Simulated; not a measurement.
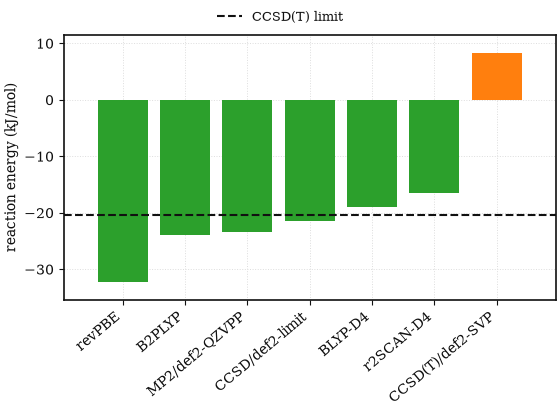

Electronic reaction energy of C₃H₉ClFNSn (CC[N](C)[SnH]([F])[Cl]) + H₂Te ([TeH2]) → C₂H₆Te (CC[TeH]) + CH₅ClFNSn (C[NH][SnH]([F])[Cl]) (SMILES in brackets) at several levels (functionals in def2-TZVPP unless a basis is named), isolated molecules at PBE0-D4 triple-zeta geometries, minima by their frequencies, no zero-point or thermal terms. The line is frozen-core CCSD(T) at the basis limit (MP2 extrapolated from triple and quadruple zeta, plus CCSD(T) less MP2 in a smaller set). B2PLYP holds a correlation term that converges slowly with the basis, so part of the distance to the limit is basis error. No dispersion term is added to revPBE and B2PLYP. The distance of MP2/def2-QZVPP and CCSD(T)/def2-SVP to the limit includes basis error. Core potentials past Kr. The limit lies 4.2 kJ/mol from CCSD(T)/def2-TZVPP, so the line itself is uncertain by a part of that.

> What do zero-point energy and temperature add?

Zero-point change 9.3 kJ/mol; at 298.15 K and 1 bar the CCSD(T) limit plus thermal terms gives an enthalpy of reaction of −11.9 and a free energy of −21.5 kJ/mol (harmonic PBE0-D4 modes, ideal gas).

> Give the values.

| level | kJ/mol | less CCSD(T) limit |
| --- | --- | --- |
| revPBE | −32.3 | −11.8 |
| B2PLYP | −23.9 | −3.4 |
| MP2/def2-QZVPP | −23.4 | −3.0 |
| CCSD/def2-limit | −21.4 | −1.0 |
| BLYP-D4 | −19.0 | 1.4 |
| r2SCAN-D4 | −16.4 | 4.0 |
| CCSD(T)/def2-SVP | 8.2 | 28.7 |
| CCSD(T) limit | −20.4 | 0.0 |

Caveats: outer-core shells are correlated without core-valence functions, which makes the correlated values less sure; spin-orbit coupling is left out, and with Sn and Te it can shift these values; one conformer of each flexible molecule.
